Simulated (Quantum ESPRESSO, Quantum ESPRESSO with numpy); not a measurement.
# Carriers in Ca2SeO (invented, started as CuAu-ordered zincblende), part 7 of 7

Aim: where do the bands of Ca2SeO (invented, started as CuAu-ordered zincblende) have their extrema, how heavy are electrons and holes, and what Seebeck coefficient follows?

Quantum ESPRESSO 7.5; DFT PBEsol, scalar-relativistic, plane waves, GBRV ultrasoft pseudopotentials.

So far. Step 6 (Bands along a path): On this path the gap is direct, 1.83 eV, with the valence top at Γ and the conduction bottom at Γ. Step 7 (Effective masses): The refined gap is 1.829 eV, within a few meV of the value on the ground-state mesh.

## 8. Boltzmann transport at constant relaxation time

The bands are interpolated by star functions and summed on a fine mesh. With rigid bands and one relaxation time τ, the Seebeck coefficient is free of τ and the conductivities scale with it.

This step: DFT PBEsol, scalar-relativistic, plane waves, GBRV ultrasoft pseudopotentials (Quantum ESPRESSO with numpy post-processing).

This step gave:

* hole density-of-states mass at 300 K: 0.798 m_e, all valleys
* electron density-of-states mass at 300 K: 0.464 m_e, all valleys; rough where light
* gap used: 1.829 eV

Rigid bands, constant relaxation time; rows that the mesh does not resolve are left out; y agrees with x. Transport, by row, the first 40 of 48 rows:

```
T (K)  doping (cm^-3, + holes)  mu - E_VBM (eV)  S x (uV/K)  S z (uV/K)  sigma/tau x (1/(Ω m s))  sigma/tau z (1/(Ω m s))  kappa_e/tau x (W/(m K s))  kappa_e/tau z (W/(m K s))  S² sigma/tau x (W/(m K² s))  S² sigma/tau z (W/(m K² s))  R_H, B along z (cm³/C)  Lorenz number (1e-8 V²/K²)  conductivity mass (m_e)  minority/majority carriers  mean S with tau ~ 1/DOS (uV/K)
  300                 -1.00e21            2.454       -17.2         -17                  2.60e19                  9.80e19                    1.89e14                    7.19e14                       7.74e9                      2.83e10                -0.00614                        2.44                    0.563                    1.00e-43                              -6
  300                 -3.00e20             2.14       -35.6       -33.2                  9.08e18                  3.62e19                    6.53e13                    2.60e14                      1.15e10                      4.00e10                 -0.0208                        2.39                    0.467                    6.50e-38                           -16.3
  300                 -1.00e20            1.986       -66.3         -64                  3.30e18                  1.39e19                    2.26e13                    9.44e13                      1.45e10                      5.70e10                 -0.0625                        2.27                    0.412                    7.80e-35                           -37.3
  300                 -3.00e19            1.895      -127.7      -126.2                  1.04e18                  4.50e18                    6.52e12                    2.77e13                      1.70e10                      7.16e10                  -0.208                        2.06                    0.385                    8.80e-33                           -89.2
  300                 -1.00e19            1.846        -205      -203.6                  3.55e17                  1.54e18                    2.08e12                    8.90e12                      1.49e10                      6.37e10                  -0.626                        1.94                    0.376                    1.80e-31                            -161
  300                 -3.00e18            1.807      -301.7      -300.1                  1.07e17                  4.66e17                    6.09e11                    2.62e12                       9.77e9                      4.20e10                   -2.09                        1.88                    0.372                    2.60e-30                          -254.9
  300                 -1.00e18            1.776      -394.2      -392.5                  3.59e16                  1.56e17                    2.01e11                    8.69e11                       5.58e9                      2.40e10                   -6.27                        1.86                    0.371                    2.60e-29                          -346.5
  300                 -1.00e17            1.716      -591.7      -589.8                  3.59e15                  1.56e16                    2.01e10                    8.66e10                       1.26e9                       5.44e9                   -62.7                        1.85                    0.371                    2.70e-27                          -543.6
  300                  1.00e17            0.134       677.1         646                  2.17e15                  5.93e15                    1.44e10                    2.77e10                       9.96e8                       2.47e9                    63.8                        1.84                    0.823                    2.70e-27                             590
  300                  1.00e18           0.0741       479.4       448.1                  2.17e16                  5.90e16                    1.44e11                    2.77e11                       4.98e9                      1.19e10                    6.38                        1.84                    0.826                    2.60e-29                           392.3
  300                  3.00e18           0.0449       386.2       354.6                  6.48e16                  1.75e17                    4.34e11                    8.29e11                       9.67e9                      2.21e10                    2.12                        1.85                    0.832                    2.80e-30                           299.2
  300                  1.00e19           0.0109       287.5       254.8                  2.14e17                  5.66e17                    1.45e12                    2.73e12                      1.77e10                      3.67e10                   0.637                        1.89                    0.851                    2.30e-31                           200.8
  300                  3.00e19          -0.0252       205.4       170.1                  6.26e17                  1.56e18                    4.41e12                    7.94e12                      2.64e10                      4.51e10                   0.213                        1.99                    0.902                    1.90e-32                           119.3
  300                  1.00e20          -0.0781       134.8        93.6                  1.97e18                  4.09e18                    1.53e13                    2.39e13                      3.58e10                      3.58e10                  0.0641                        2.26                     1.05                    7.30e-34                            47.7
  300                  3.00e20           -0.147       105.4        54.3                  5.45e18                  7.84e18                    4.86e13                    5.75e13                      6.06e10                      2.32e10                   0.022                        2.75                     1.35                    1.70e-35                             2.7
  300                  1.00e21           -0.236        97.2        59.5                  1.80e19                  1.49e19                    1.38e14                    1.15e14                      1.70e11                      5.27e10                 0.00814                        2.56                     1.66                    1.60e-37                            -4.6
  600                 -1.00e21             2.45       -34.5       -34.5                  2.58e19                  9.77e19                    3.68e14                    1.40e15                      3.07e10                      1.16e11                -0.00614                        2.39                    0.566                    2.00e-22                           -12.9
  600                 -3.00e20            2.132       -69.5       -65.3                  8.99e18                  3.56e19                    1.22e14                    4.84e14                      4.34e10                      1.52e11                 -0.0208                        2.27                    0.473                    3.10e-19                           -34.9
  600                 -1.00e20             1.97      -122.9      -118.5                  3.22e18                  1.34e19                    4.08e13                    1.65e14                      4.87e10                      1.88e11                 -0.0626                        2.07                    0.426                    2.10e-17                           -78.2
  600                 -3.00e19            1.863      -205.4      -201.7                  1.01e18                  4.26e18                    1.18e13                    4.85e13                      4.24e10                      1.73e11                  -0.209                        1.92                    0.404                    5.70e-16                          -154.9
  600                 -1.00e19            1.792      -292.9      -289.4                  3.40e17                  1.45e18                    3.88e12                    1.59e13                      2.91e10                      1.21e11                  -0.627                        1.86                    0.398                    6.70e-15                          -240.1
  600                 -3.00e18            1.725      -393.9      -390.5                  1.02e17                  4.37e17                    1.15e12                    4.75e12                      1.59e10                      6.66e10                   -2.09                        1.83                    0.395                    8.20e-14                          -340.3
  600                 -1.00e18            1.666      -487.8      -484.4                  3.42e16                  1.46e17                    3.84e11                    1.58e12                       8.14e9                      3.42e10                   -6.27                        1.83                    0.394                    7.60e-13                          -433.9
  600                 -1.00e17            1.547      -685.9      -682.5                  3.42e15                  1.46e16                    3.84e10                    1.58e11                       1.61e9                       6.80e9                   -62.7                        1.82                    0.394                    7.70e-11                          -631.8
  600                  1.00e17           0.3429       849.3       766.2                  1.90e15                  3.35e15                    3.66e10                    3.57e10                       1.37e9                       1.97e9                    69.8                        2.54                     1.18                    7.70e-11                           697.3
  600                  1.00e18           0.2237       651.2         568                  1.90e16                  3.34e16                    3.66e11                    3.56e11                       8.05e9                      1.08e10                    6.98                        2.54                     1.18                    7.70e-13                           499.1
  600                  3.00e18           0.1666       557.1       473.8                  5.69e16                  9.99e16                    1.10e12                    1.07e12                      1.77e10                      2.24e10                    2.33                        2.54                     1.19                    8.50e-14                           404.8
  600                  1.00e19           0.1032       455.5       371.8                  1.89e17                  3.28e17                    3.65e12                    3.54e12                      3.92e10                      4.53e10                     0.7                        2.56                      1.2                    7.50e-15                           302.5
  600                  3.00e19           0.0434       366.6         282                  5.63e17                  9.40e17                    1.08e13                    1.04e13                      7.57e10                      7.48e10                   0.235                        2.59                     1.23                    7.90e-16                           211.9
  600                  1.00e20           -0.028       280.2       193.9                  1.84e18                  2.74e18                    3.50e13                    3.27e13                      1.44e11                      1.03e11                  0.0718                        2.67                     1.32                    5.90e-17                           120.3
  600                  3.00e20          -0.1037         220       135.1                  5.31e18                  6.23e18                    9.53e13                    8.34e13                      2.57e11                      1.14e11                  0.0252                        2.71                     1.51                    4.60e-18                            51.7
  600                  1.00e21          -0.2012       167.9       101.5                  1.69e19                  1.33e19                    2.50e14                    1.77e14                      4.76e11                      1.37e11                 0.00847                        2.39                      1.8                    2.10e-19                             8.5
  900                 -1.00e21            2.441       -51.1       -51.3                  2.55e19                  9.68e19                    5.25e14                    2.03e15                      6.65e10                      2.55e11                -0.00612                        2.31                    0.572                    4.90e-15                           -19.7
  900                 -3.00e20            2.118      -100.2       -95.6                  8.83e18                  3.48e19                    1.71e14                    6.75e14                      8.87e10                      3.18e11                 -0.0208                        2.15                    0.483                    1.10e-12                           -55.4
  900                 -1.00e20            1.943      -166.7      -161.2                  3.14e18                  1.28e19                    5.68e13                    2.27e14                      8.72e10                      3.33e11                 -0.0627                        1.98                    0.443                    3.00e-11                          -113.7
  900                 -3.00e19            1.814      -257.5      -252.2                  9.69e17                  4.03e18                    1.68e13                    6.71e13                      6.42e10                      2.56e11                  -0.209                        1.88                    0.425                    5.30e-10                          -200.8
  900                 -1.00e19            1.718        -348      -342.8                  3.26e17                  1.36e18                    5.55e12                    2.22e13                      3.95e10                      1.60e11                  -0.627                        1.84                     0.42                     5.50e-9                          -290.1
  900                 -3.00e18             1.62      -450.3      -445.1                  9.82e16                  4.10e17                    1.66e12                    6.66e12                      1.99e10                      8.13e10                   -2.09                        1.83                    0.418                     6.40e-8                          -391.8
  900                 -1.00e18            1.534      -544.5      -539.4                  3.28e16                  1.37e17                    5.53e11                    2.22e12                       9.71e9                      3.99e10                   -6.28                        1.82                    0.417                     5.90e-7                          -485.9
  900                 -1.00e17            1.355      -742.6      -737.6                  3.28e15                  1.37e16                    5.58e10                    2.22e11                       1.81e9                       7.46e9                   -62.8                        1.83                    0.417                     5.90e-5                          -684.1
```

Mean of the diagonal. Table of Seebeck coefficient by p-type doping:

```
p-type doping (cm^-3)  300 K (μV/K)  600 K (μV/K)  900 K (μV/K)
               1.0e17           667           822           934
               1.0e18           469           624           736
               3.0e18           376           529           641
               1.0e19           277           428           538
               3.0e19           194           338           446
               1.0e20           121           251           348
               3.0e20          88.4           192           268
               1.0e21          84.7           146           194
```

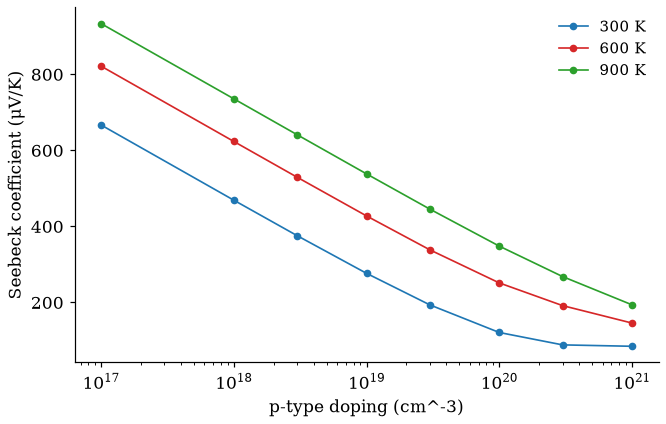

Seebeck coefficient against p-type doping.

The density of states has structure finer than the step of the table below, so its rows give means over 0.25 eV, whole bins alone (the curve runs from -1.5 to 3.32 eV). Peaks (eV: height): -0.840: 4.81, -0.540: 6.70.

Table of density of states by energy, zero at the valence-band maximum; means over each step:

```
energy (eV)  density of states (states/eV/cell)
      -1.25                                5.08
      -1.00                                3.82
      -0.75                                4.37
      -0.50                                5.28
      -0.25                                1.36
       0.00                              0.0605
       0.25                                   0
       0.50                                   0
       0.75                                   0
       1.00                                   0
       1.25                                   0
       1.50                                   0
       1.75                             0.00484
       2.00                              0.0845
       2.25                               0.169
       2.50                               0.253
       2.75                               0.362
       3.00                               0.550
```

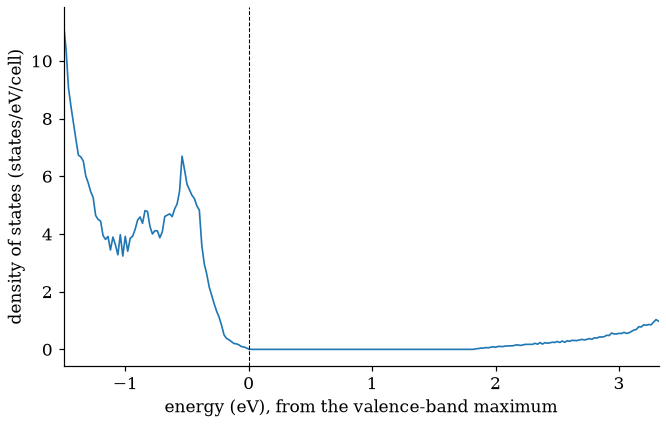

Density of states against energy.

Settings: bands on 12×12×14 points, 1445 star functions (5 a point), sums on 70×70×81; no shift of the gap.

The thermal density-of-states mass of electrons, 0.46 mₑ, agrees with 0.46 mₑ from the curvature and the valley count.

## 9. Outcome

```yaml
gap: 1.829 eV, direct
valence_band_maximum: Γ
conduction_band_minimum: Γ
electron_masses_m: 0.177, 0.739, 0.739
hole_masses_m: 0.295, 1.05, 1.05
seebeck_coefficient_at_300_k_n_type_1e19_cm_minus3_x_y_z: -205, -205, -204 µV/K
seebeck_coefficient_at_300_k_p_type_1e19_cm_minus3_x_y_z: 288, 288, 255 µV/K
```

**Reading.** Ca2SeO (invented, started as CuAu-ordered zincblende) has a direct gap of 1.83 eV at this level, from Γ to Γ, with conductivity masses of 0.36 mₑ (from the curvature) for electrons and 0.57 mₑ for holes. The conduction valley is strongly anisotropic: its heaviest mass is 4.2 times its lightest. At 1e20 cm⁻³ and 300 K the power factor over τ is larger for holes, by a factor of 1.2; equal relaxation times are assumed, which favours heavy bands. Between 1e17 and 1e18 cm⁻³ the Seebeck coefficient of holes falls by 198 µV/K, the (k/e) ln 10 = 198 µV/K a decade of a non-degenerate gas. Semilocal functionals usually give gaps that are too small, and light masses that are too light along with them. Spin–orbit coupling is left out, which can shift and split bands of the heavier elements. The structure was built on a prototype and is not known to exist; its stability against other structures was not tested. The relaxation ended in space group P4/mmm.

Measured cost of this study's runs, whether or not they are used above (Quantum ESPRESSO's pw.x, PBEsol, Ca2SeO, 4 atoms, cutoff 45 Ry), all on 4 MPI ranks of Intel Xeon Platinum 8375C at 2.90GHz (Ice Lake), shared host:

| run | k-mesh | dense mesh | runs | wall time |
| --- | --- | --- | --- | --- |
| SCF | 4×4×4 | – | 1 | 16 s |
| cell relaxation | 6×6×4 | – | 1 | 8.3 min |
| SCF | 6×6×4 | – | 1 | 16 s |
| states at fixed density | 12×12×14 | 12×12×14 | 1 | 58 s |
| bands at fixed density | – | – | 2 | 19 to 36 s each |

Each time is that of one step. Some steps read the files of earlier runs, which need not all be listed here.

[Launcher and loader lines and one remark on files are left out of these logs.]

[Logs are printed without paths, hosts, clocks, repeated set-up lines and the standing remarks that a program may print on its own settings, such as how far it seeks lower states.]

[Hosts, paths, dates, database ids (printed as entryN), source tags and the programs' standing remarks are cut or masked in the printed files.]
